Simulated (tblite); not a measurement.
Run report: PF₅, molecular dynamics

PF₅ (pentafluorophosphorane), computed with GFN2-xTB Langevin dynamics, gas phase (tblite 0.8.0).

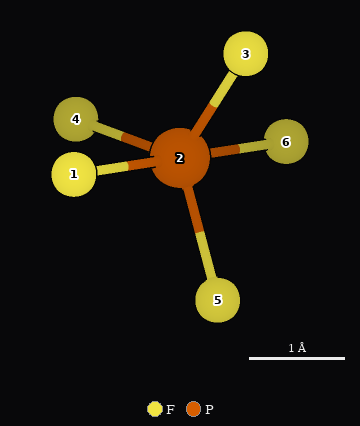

*The input geometry (ball-and-stick view, seen at a tilt; atoms are numbered from 1 in the order of the input).*

### Results in brief

```tsv
quantity	value
outcome	finished
mean temperature over the second half	183 K
trajectory	41 frames kept, 1000 fs
hardware	1 CPU thread, shared host
wall time	18 s
peak memory	0.18 GiB
```

### Input
```
{"job": {"kind": "md", "xc": "GFN2-xTB", "basis": "xTB", "temperature": 200, "steps": 2000, "every": 50}, "charge": 0, "multiplicity": 1}
F      1.579153     0.132780    -0.125233
P      0.000478     0.000326    -0.004123
F     -0.149312     1.525516    -0.291951
F      0.153520    -0.498008     1.465024
F     -0.002327    -1.025578    -1.178820
F     -1.578390    -0.133047     0.113528
```

The first line tells a small driver script what to run in tblite; the rest is the geometry in Å.

Launched with:
```bash
OMP_NUM_THREADS=1 python <driver script> task.json out
```

### The program's output
```
t/fs     T/K      E/eV
    0.0    92.4   -717.61866
   25.0   155.9   -717.57334
   50.0   124.9   -717.52233
   75.0   111.1   -717.50617
  100.0   126.1   -717.53250
  125.0   208.0   -717.56038
  150.0   155.8   -717.52270
  175.0   103.9   -717.45272
  200.0   115.2   -717.49939
  225.0   166.3   -717.49683
  250.0   153.7   -717.51094
  275.0   214.6   -717.51057
  300.0   180.8   -717.50452
  325.0   229.9   -717.50074
  350.0   261.6   -717.47557
  375.0   238.5   -717.54553
  400.0    92.8   -717.53228
  425.0   212.4   -717.58552
  450.0    96.3   -717.53404
  475.0   106.5   -717.46965
  500.0   117.2   -717.47359
  525.0   180.0   -717.54331
  550.0    64.9   -717.47017
  575.0   154.6   -717.55101
  600.0   129.8   -717.50554
  625.0   319.3   -717.52865
  650.0   216.6   -717.55249
  675.0   155.4   -717.49028
  700.0   235.7   -717.52083
  725.0   233.5   -717.51215
  750.0   177.3   -717.54767
  775.0    54.4   -717.51323
  800.0   213.4   -717.55234
  825.0   129.4   -717.55970
  850.0   223.8   -717.57877
  875.0   152.8   -717.48342
  900.0   262.0   -717.54664
  925.0   201.4   -717.48374
  950.0   181.3   -717.47439
  975.0   268.5   -717.54091
 1000.0   178.6   -717.45683
```

### Trajectory as extended XYZ (Å, eV, eV/Å), 32 of the 41 frames kept, from step=0 to step=40
```
6
Properties=species:S:1:pos:R:3:forces:R:3 step=0 time_fs=0.0 energy=-717.61866 temperature=92.4
F     1.5792    0.1328   -0.1252   -0.0024  -0.0008   0.0004
P     0.0005    0.0003   -0.0041    0.0001  -0.0007   0.0016
F    -0.1493    1.5255   -0.2920   -0.0030  -0.0005  -0.0048
F     0.1535   -0.4980    1.4650    0.0006  -0.0035   0.0044
F    -0.0023   -1.0256   -1.1788    0.0020   0.0019  -0.0029
F    -1.5784   -0.1330    0.1135    0.0026   0.0037   0.0013
6
Properties=species:S:1:pos:R:3:forces:R:3 step=1 time_fs=25.0 energy=-717.57334 temperature=155.9
F     1.5751    0.0985   -0.1045    0.2699  -0.1935  -0.1334
P     0.0040    0.0146   -0.0145   -0.4870  -1.0906  -0.0289
F    -0.0680    1.5428   -0.2558   -0.4165   0.1759  -0.1053
F     0.0993   -0.4548    1.4744    0.0810   0.0675  -0.1297
F    -0.0201   -1.0735   -1.1835    0.2206   0.6545   0.5187
F    -1.5895   -0.1345    0.0686    0.3321   0.3862  -0.1214
6
Properties=species:S:1:pos:R:3:forces:R:3 step=3 time_fs=75.0 energy=-717.50617 temperature=111.1
F     1.5402   -0.1148   -0.0614    1.0164  -0.0588   0.0802
P    -0.0076   -0.0060   -0.0210   -0.4270  -0.4272   0.4476
F     0.0945    1.5431   -0.2173   -0.2656  -0.1918  -0.1820
F    -0.0049   -0.3551    1.5366   -0.1925   0.0461  -0.9965
F    -0.0186   -1.1126   -1.2023   -0.4747   0.7633   0.7570
F    -1.5955    0.0514   -0.0457    0.3434  -0.1316  -0.1064
6
Properties=species:S:1:pos:R:3:forces:R:3 step=4 time_fs=100.0 energy=-717.53250 temperature=126.1
F     1.6100   -0.1503    0.0287   -0.3809  -0.0659  -0.1544
P     0.0117   -0.0125    0.0070   -0.4447   0.5597  -1.1863
F     0.1179    1.5008   -0.2781    0.0552   0.2713  -0.0628
F    -0.0504   -0.3846    1.4694   -0.1604  -0.4611   1.3972
F    -0.0911   -1.0056   -1.1721    0.5792  -0.5265  -0.4123
F    -1.6023    0.0629   -0.0836    0.3516   0.2226   0.4186
6
Properties=species:S:1:pos:R:3:forces:R:3 step=5 time_fs=125.0 energy=-717.56038 temperature=208.0
F     1.5801   -0.1677    0.0672   -0.2807   0.2475  -0.0686
P    -0.0079   -0.0055   -0.0122    0.5693   0.0329   0.5239
F     0.1074    1.5311   -0.3395    0.2587  -0.5179   0.0813
F    -0.0782   -0.5243    1.4967    0.0516   0.1665  -0.6787
F    -0.0176   -0.9747   -1.2539   -0.3927   0.3562   0.4657
F    -1.5757    0.1474    0.0252   -0.2062  -0.2851  -0.3235
6
Properties=species:S:1:pos:R:3:forces:R:3 step=6 time_fs=150.0 energy=-717.52270 temperature=155.8
F     1.5434   -0.1373    0.1226    1.1465   0.0465   0.2243
P     0.0067    0.0083    0.0312   -1.0299  -0.7056  -0.6152
F     0.1312    1.4926   -0.4011    0.1459   0.4167   0.2532
F    -0.0952   -0.6654    1.4762   -0.1437   0.3717  -0.5450
F    -0.0100   -0.8562   -1.2829   -0.2060   0.0301   0.4802
F    -1.5771    0.1555    0.0101    0.0871  -0.1593   0.2026
6
Properties=species:S:1:pos:R:3:forces:R:3 step=8 time_fs=200.0 energy=-717.49939 temperature=115.2
F     1.5429   -0.1528    0.1718    0.6916   0.1782  -0.2939
P    -0.0011    0.0149   -0.0260   -0.1054  -0.7495   1.5084
F     0.1539    1.5344   -0.3190   -0.0353   0.0265  -0.0256
F    -0.1335   -0.7142    1.4138    0.1957   0.2132  -0.5181
F     0.0043   -0.8298   -1.3248   -0.2632   0.0740   0.0401
F    -1.5627    0.1407    0.0767   -0.4835   0.2575  -0.7108
6
Properties=species:S:1:pos:R:3:forces:R:3 step=9 time_fs=225.0 energy=-717.49683 temperature=166.3
F     1.5873   -0.1743    0.0030    0.1763   0.4325   0.5837
P     0.0040    0.0118    0.0299   -0.5507  -0.4676  -0.7643
F     0.1068    1.5103   -0.2481    0.2834   0.8874   0.1528
F    -0.0646   -0.6973    1.3924    0.0191  -0.1682   0.6796
F    -0.0124   -0.8038   -1.2697   -0.7537  -0.4931  -0.6304
F    -1.6206    0.1485    0.0496    0.8257  -0.1910  -0.0213
6
Properties=species:S:1:pos:R:3:forces:R:3 step=10 time_fs=250.0 energy=-717.51094 temperature=153.7
F     1.6019   -0.1143   -0.0128   -0.4988  -0.1436  -0.2830
P     0.0090    0.0003    0.0080    0.1432  -0.4681  -0.2476
F     0.1106    1.5525   -0.1985    0.0529  -0.3182   0.1457
F     0.0239   -0.6767    1.4594   -0.1344   0.4371  -0.8653
F    -0.1912   -0.8520   -1.3267    0.9667   0.2809   0.6611
F    -1.5567    0.0924    0.0414   -0.5298   0.2118   0.5890
6
Properties=species:S:1:pos:R:3:forces:R:3 step=12 time_fs=300.0 energy=-717.50452 temperature=180.8
F     1.6202   -0.0815   -0.3159   -1.2638   0.2982   0.7635
P    -0.0014    0.0085    0.0006    0.4142  -0.4531  -0.2534
F     0.0172    1.5552   -0.0872    0.1903  -0.0077  -0.0154
F     0.1454   -0.6750    1.3917    0.6575   0.0186  -0.1024
F    -0.1872   -0.8403   -1.2969   -0.4755   0.0825   0.1452
F    -1.5904    0.0303    0.2829    0.4773   0.0616  -0.5374
6
Properties=species:S:1:pos:R:3:forces:R:3 step=13 time_fs=325.0 energy=-717.50074 temperature=229.9
F     1.5121   -0.0089   -0.3874    0.9049  -0.2383  -0.0425
P     0.0098    0.0099    0.0172   -0.0584  -1.0420  -0.9133
F     0.0374    1.5466    0.0084   -0.1449   0.7831   0.1706
F     0.2926   -0.7296    1.3646    0.0714   0.1493  -0.1299
F    -0.3425   -0.8057   -1.3003    0.6855   0.0085  -0.0346
F    -1.5126   -0.0159    0.2624   -1.4585   0.3394   0.9496
6
Properties=species:S:1:pos:R:3:forces:R:3 step=14 time_fs=350.0 energy=-717.47557 temperature=261.6
F     1.5403    0.0426   -0.4369   -0.6952   0.0340  -0.2669
P    -0.0399   -0.0197   -0.0378    1.6154   1.7720   1.5991
F     0.0290    1.5655    0.1685   -0.3599  -0.8636  -0.3220
F     0.4061   -0.7837    1.2392   -0.6681  -0.2605   0.1031
F    -0.3208   -0.7912   -1.3182   -0.5239  -0.4886  -0.8187
F    -1.5862    0.0014    0.3844    0.6318  -0.1933  -0.2946
6
Properties=species:S:1:pos:R:3:forces:R:3 step=15 time_fs=375.0 energy=-717.54553 temperature=238.5
F     1.4928    0.1048   -0.5245    0.8152   0.1768   0.0816
P     0.0257    0.0225   -0.0180   -1.6775  -1.2166   0.5296
F    -0.0386    1.5397    0.2334    0.2616   0.6530  -0.0631
F     0.3762   -0.9023    1.1907    0.5402   0.1448  -0.2049
F    -0.3525   -0.7033   -1.3564   -0.1903   0.1575   0.0855
F    -1.5167   -0.0730    0.4616    0.2508   0.0844  -0.4287
6
Properties=species:S:1:pos:R:3:forces:R:3 step=17 time_fs=425.0 energy=-717.58552 temperature=212.4
F     1.4814    0.1274   -0.5418    0.1703   0.2905  -0.4470
P    -0.0004   -0.0007   -0.0139   -0.5311   0.1727   0.3922
F    -0.0512    1.5329    0.3005    0.0338  -0.2420  -0.1338
F     0.5525   -0.9763    1.0623   -0.3594  -0.2605   0.3353
F    -0.4831   -0.5229   -1.4034    0.0210   0.0679   0.1495
F    -1.4960   -0.1577    0.5808    0.6655  -0.0287  -0.2962
6
Properties=species:S:1:pos:R:3:forces:R:3 step=18 time_fs=450.0 energy=-717.53404 temperature=96.3
F     1.4658    0.1382   -0.6106   -0.0567   0.3435  -0.0052
P    -0.0038    0.0146   -0.0338    0.0779  -0.2882   1.2806
F    -0.0820    1.5532    0.3054    0.3224  -0.4098  -0.4435
F     0.5322   -1.0088    1.0440    0.3213   0.1255  -0.3371
F    -0.4941   -0.5409   -1.4010   -0.3429   0.1377   0.1951
F    -1.4131   -0.1632    0.6931   -0.3220   0.0913  -0.6899
6
Properties=species:S:1:pos:R:3:forces:R:3 step=19 time_fs=475.0 energy=-717.46965 temperature=106.5
F     1.4658    0.2236   -0.6141   -0.4589  -0.8099  -0.0475
P    -0.0128   -0.0085    0.0204    1.6425  -0.1094  -1.8650
F    -0.0050    1.5105    0.2204   -0.5836   1.1013   0.5385
F     0.5701   -1.0216    1.0298    0.2657  -0.2722   0.2768
F    -0.6028   -0.5500   -1.3335    0.6431   0.0886   0.0863
F    -1.4048   -0.1464    0.6399   -1.5089   0.0016   1.0109
6
Properties=species:S:1:pos:R:3:forces:R:3 step=21 time_fs=525.0 energy=-717.54331 temperature=180.0
F     1.4110    0.2172   -0.6890    0.4338   0.4485   0.3012
P     0.0073    0.0352    0.0108   -0.3787  -1.3976   0.0548
F    -0.1585    1.5606    0.1976    0.1703   0.3913   0.0421
F     0.6267   -1.0241    0.9942    0.1593   0.3636  -0.0372
F    -0.4910   -0.6184   -1.3051   -0.6412   0.0158   0.0232
F    -1.3975   -0.1902    0.7606    0.2564   0.1784  -0.3841
6
Properties=species:S:1:pos:R:3:forces:R:3 step=22 time_fs=550.0 energy=-717.47017 temperature=64.9
F     1.3820    0.3532   -0.6422    0.3767  -0.5864  -0.0706
P    -0.0183    0.0011    0.0073    0.9724   0.5170  -0.5159
F    -0.1363    1.6089    0.1729   -0.7133  -1.0547   0.2706
F     0.6455   -1.0347    1.0024    0.1468   0.4409  -0.4107
F    -0.4974   -0.7003   -1.3234   -0.0227   0.3984   0.7234
F    -1.3615   -0.2265    0.7544   -0.7598   0.2848   0.0031
6
Properties=species:S:1:pos:R:3:forces:R:3 step=23 time_fs=575.0 energy=-717.55101 temperature=154.6
F     1.4330    0.3217   -0.6393   -0.1077  -0.0901  -0.2126
P     0.0110   -0.0154   -0.0136   -0.6375   1.2952   0.5590
F    -0.2130    1.5219    0.2223    0.3612   0.1672  -0.2051
F     0.6815   -0.9608    0.9852    0.2289  -0.5899   0.5866
F    -0.5078   -0.6675   -1.2959   -0.1009  -0.2505  -0.5221
F    -1.4087   -0.1880    0.7258    0.2560  -0.5319  -0.2058
6
Properties=species:S:1:pos:R:3:forces:R:3 step=25 time_fs=625.0 energy=-717.52865 temperature=319.3
F     1.4153    0.2980   -0.7411   -0.7996  -0.2263   0.4622
P    -0.0182   -0.0016   -0.0258    1.0223   0.9434   0.7669
F    -0.1073    1.5351    0.3753   -0.1854  -0.8649  -0.3183
F     0.6503   -0.9225    1.0298    0.6779  -0.1412  -0.1477
F    -0.5389   -0.5791   -1.3554   -0.3156  -0.1178  -0.3510
F    -1.3868   -0.3261    0.7096   -0.3995   0.4068  -0.4121
6
Properties=species:S:1:pos:R:3:forces:R:3 step=26 time_fs=650.0 energy=-717.55249 temperature=216.6
F     1.3791    0.2589   -0.7456   -0.1318   0.1411  -0.2550
P    -0.0055    0.0007   -0.0054   -0.8177   0.4619  -0.9940
F    -0.0412    1.5022    0.4398   -0.1388  -0.2177  -0.1116
F     0.7091   -0.9386    0.9501    0.2209  -0.8476   0.8786
F    -0.6086   -0.5689   -1.3746    0.2703   0.3726   0.8720
F    -1.4269   -0.2521    0.7153    0.5971   0.0897  -0.3899
6
Properties=species:S:1:pos:R:3:forces:R:3 step=27 time_fs=675.0 energy=-717.49028 temperature=155.4
F     1.3689    0.2685   -0.7872   -0.1307  -0.0899   0.1252
P     0.0076    0.0167   -0.0110    0.0024  -1.3823   1.0215
F    -0.0195    1.4957    0.4426    0.1213   0.3760   0.0452
F     0.7294   -1.0516    0.9807   -0.9555   1.2034  -0.9986
F    -0.6409   -0.5617   -1.2996    0.2934  -0.0288  -0.5599
F    -1.4475   -0.1753    0.6577    0.6692  -0.0785   0.3665
6
Properties=species:S:1:pos:R:3:forces:R:3 step=28 time_fs=700.0 energy=-717.52083 temperature=235.7
F     1.3265    0.2609   -0.8056    0.6357   0.0766   0.1884
P     0.0091   -0.0093    0.0149   -0.4574   1.7774  -1.2588
F     0.0096    1.5284    0.4547    0.1274  -0.6818  -0.1110
F     0.6361   -1.0310    0.9298    0.7710  -0.8431   0.8224
F    -0.5928   -0.5856   -1.3051   -0.2807  -0.2199  -0.2233
F    -1.3915   -0.1547    0.6779   -0.7959  -0.1092   0.5823
6
Properties=species:S:1:pos:R:3:forces:R:3 step=30 time_fs=750.0 energy=-717.54767 temperature=177.3
F     1.4308    0.2480   -0.6764   -0.0634  -0.2774  -0.1857
P    -0.0009    0.0091   -0.0248    0.1802  -0.3614   1.3251
F     0.0296    1.4805    0.4318   -0.0757   0.8355   0.1824
F     0.5680   -1.0414    0.9812   -0.1767   0.2449  -0.2185
F    -0.5430   -0.6067   -1.3076   -0.1054  -0.3432  -1.2117
F    -1.4809   -0.0929    0.5879    0.2409  -0.0984   0.1084
6
Properties=species:S:1:pos:R:3:forces:R:3 step=31 time_fs=775.0 energy=-717.51323 temperature=54.4
F     1.3934    0.2019   -0.6702    0.4756  -0.1127   0.0083
P    -0.0039   -0.0171    0.0182    0.2734   1.0319  -1.3192
F     0.0313    1.5394    0.4250    0.0324  -0.8112  -0.0780
F     0.5681   -1.0514    1.0235   -0.2522   0.0941  -0.0057
F    -0.5273   -0.5973   -1.3886    0.1704   0.2011   0.8996
F    -1.4562   -0.0625    0.5568   -0.6995  -0.4033   0.4951
6
Properties=species:S:1:pos:R:3:forces:R:3 step=32 time_fs=800.0 energy=-717.55234 temperature=213.4
F     1.4918    0.1503   -0.5977   -0.5363  -0.1377  -0.2502
P    -0.0092    0.0146   -0.0349    0.5165  -0.8914   1.2014
F     0.0768    1.4668    0.4393   -0.0229   1.0571   0.1044
F     0.4831   -1.0852    0.9597   -0.0600   0.0253  -0.1296
F    -0.5587   -0.4805   -1.3775   -0.0028  -0.0248  -0.6811
F    -1.4750   -0.0728    0.6092    0.1056  -0.0285  -0.2450
6
Properties=species:S:1:pos:R:3:forces:R:3 step=34 time_fs=850.0 energy=-717.57877 temperature=223.8
F     1.4665    0.0350   -0.5634    0.6381  -0.0034   0.1278
P     0.0007   -0.0176   -0.0045   -0.1633   1.1859   0.5179
F     0.1701    1.4575    0.5811    0.0437  -0.7461  -0.2911
F     0.3425   -1.2515    0.8748    0.0457  -0.1254   0.0226
F    -0.4910   -0.1933   -1.4619   -0.5392  -0.1528  -0.2266
F    -1.4860   -0.0169    0.5526   -0.0250  -0.1583  -0.1506
6
Properties=species:S:1:pos:R:3:forces:R:3 step=35 time_fs=875.0 energy=-717.48342 temperature=152.8
F     1.5345   -0.0666   -0.4858   -0.6523   0.2597  -0.6953
P    -0.0130   -0.0038   -0.0149    0.5191  -0.0429  -0.7731
F     0.2664    1.3505    0.6394    0.0203   0.8448   0.2834
F     0.3294   -1.2181    0.8557   -0.5709  -0.8324   0.6496
F    -0.5897   -0.1023   -1.4783    0.8545  -0.0302   0.0752
F    -1.5161    0.0446    0.4689   -0.1707  -0.1989   0.4602
6
Properties=species:S:1:pos:R:3:forces:R:3 step=36 time_fs=900.0 energy=-717.54664 temperature=262.0
F     1.4595   -0.1046   -0.5747    0.8226  -0.1445   0.0278
P     0.0071    0.0151   -0.0262   -0.9104  -0.9168   0.8802
F     0.3656    1.3057    0.7583   -0.0961   0.2008  -0.1259
F     0.1690   -1.2595    0.9105    0.2089   0.5283  -0.6838
F    -0.4817   -0.0662   -1.5199   -0.2621   0.1084   0.1322
F    -1.5204    0.1018    0.4440    0.2371   0.2237  -0.2305
6
Properties=species:S:1:pos:R:3:forces:R:3 step=37 time_fs=925.0 energy=-717.48374 temperature=201.4
F     1.4561   -0.1724   -0.6237    0.2541  -0.2598   0.8202
P    -0.0115    0.0007   -0.0079    0.4592   0.2317   0.0728
F     0.4853    1.2605    0.7921   -0.5208  -0.2497  -0.2976
F     0.0659   -1.2225    0.9506    0.2892  -0.0023  -0.4113
F    -0.4438   -0.0908   -1.5121   -0.8442   0.0355  -0.1738
F    -1.5414    0.2258    0.3813    0.3625   0.2446  -0.0104
6
Properties=species:S:1:pos:R:3:forces:R:3 step=39 time_fs=975.0 energy=-717.54091 temperature=268.5
F     1.4739   -0.3419   -0.4052    1.1355   0.0703  -0.1457
P     0.0156    0.0118   -0.0193   -1.3870   0.6658   0.8502
F     0.5042    1.2962    0.7710    0.0445  -0.4049  -0.4096
F    -0.1118   -1.3017    0.7791   -0.2200  -0.2370   0.2697
F    -0.3828   -0.1172   -1.5167   -0.3570   0.2260  -0.1280
F    -1.5055    0.4470    0.3789    0.7840  -0.3201  -0.4366
6
Properties=species:S:1:pos:R:3:forces:R:3 step=40 time_fs=1000.0 energy=-717.45683 temperature=178.6
F     1.5332   -0.3085   -0.3746   -0.4016  -0.6155   0.7118
P    -0.0083   -0.0093    0.0356    0.8626  -0.3381  -0.3698
F     0.5327    1.3038    0.6600    0.0699   0.4605   0.5676
F    -0.2641   -1.4118    0.7068    0.4581   0.6884  -0.1342
F    -0.3186   -0.0529   -1.4578   -0.7094   0.0463  -0.9509
F    -1.4660    0.4860    0.3833   -0.2796  -0.2416   0.1754
```

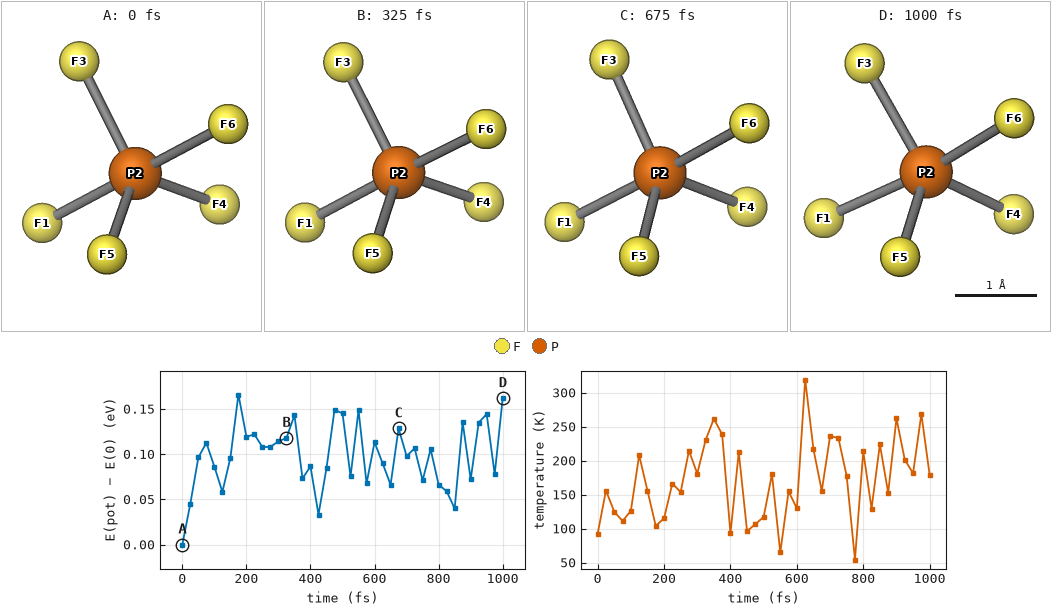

*Frames of the molecular dynamics (ball-and-stick, seen at a tilt) above the curves, on which the letters mark them.*

The trajectory kept here has 41 frames over 1000 fs. The temperature starts at 92 K, ranges from 54 to 319 K and averages 183 K over the second half. The potential energy ends 0.162 eV above its first value. After an unweighted best fit of the last frame on the first, the root-mean-square displacement is 0.10 Å.
